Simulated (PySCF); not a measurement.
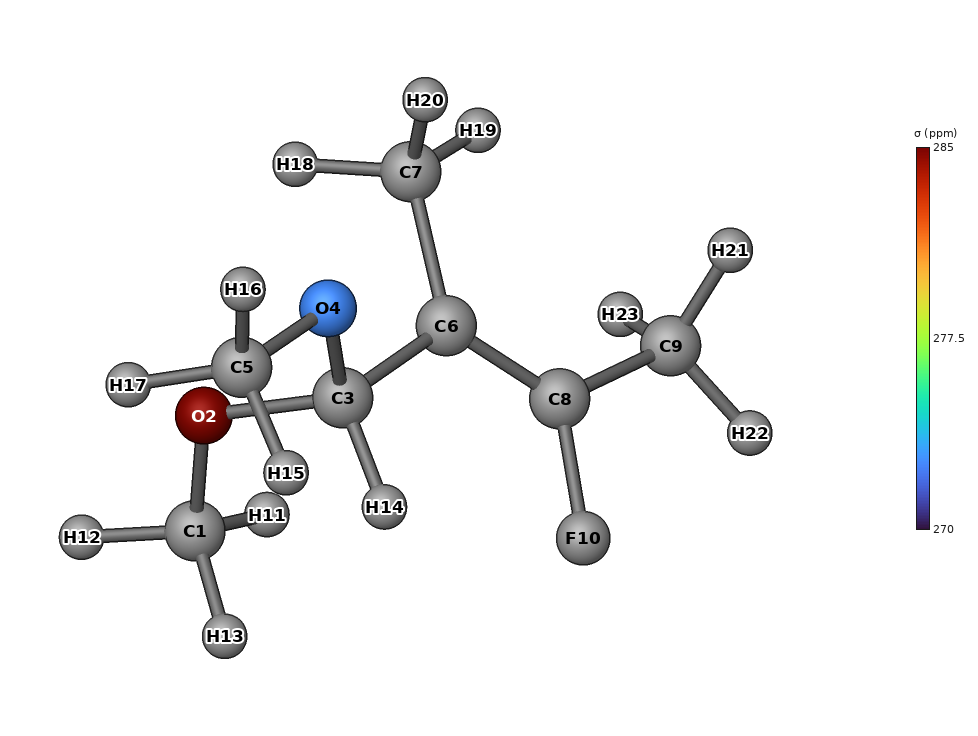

Atoms are coloured by their isotropic NMR shieldings (O only, the others grey). The computed structure is the end point of a PBE0-D3(BJ)/def2-SVP optimisation. No frequency run is at hand to confirm it as a minimum. Method: GIAO PBE0/pcSseg-1 NMR shielding, non-relativistic, gas phase (PySCF 2.14.0).

Give the isotropic NMR shieldings of the O atoms atom by atom.

```
atom  σ (ppm)
  O2    284.8
  O4    272.7
```

Time and hardware: the PBE0/pcSseg-1 NMR shielding run behind this (23 atoms in its input) took 89 s (wall time) on one thread of Arm Neoverse V1, with a peak memory of 1.1 GiB. The host was shared with other jobs.
